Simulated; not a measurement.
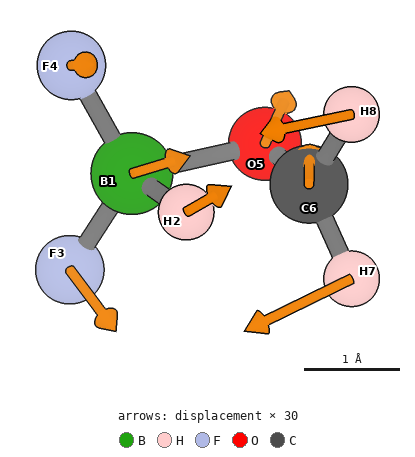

A constrained relaxation of CH$_{3}$BF$_{2}$O. The starting structure is drawn; orange arrows show the displacements, magnified 30 times. The two geometries are superimposed by the best rigid fit.

Style: ball-and-stick. Shown at a tilt.

The reaction that was planned forms B1–O5, H2–C6 and breaks B1–H2 (atoms numbered from 1 in input order).

The calculation used an electronic-structure code, RKS PBE0-D4/def2-SVP. Settings: held fixed: the distance between atoms 1 (B) and 5 (O), the distance between atoms 2 (H) and 6 (C), the distance between atoms 1 (B) and 2 (H), counting from 1; force threshold 0.08 eV/Å; at most 120 steps.

What happened in the run?

Answer. The optimiser took 5 steps. The largest move after the best rigid fit is that of H7, 0.045 Å. By element the largest moves are H 0.045 Å, C 0.037 Å, F 0.036 Å, O 0.035 Å, B 0.025 Å. Some distances before and after: C6–H7 1.093 → 1.109 Å, C6–H8 1.095 → 1.109 Å, B1–F3 1.329 → 1.338 Å, O5–C6 1.305 → 1.298 Å. Among the angles between lasting bonds that change: O5–C6–H7 117.9° → 120.1°. The run took of the order of 21 core-seconds on a shared host.
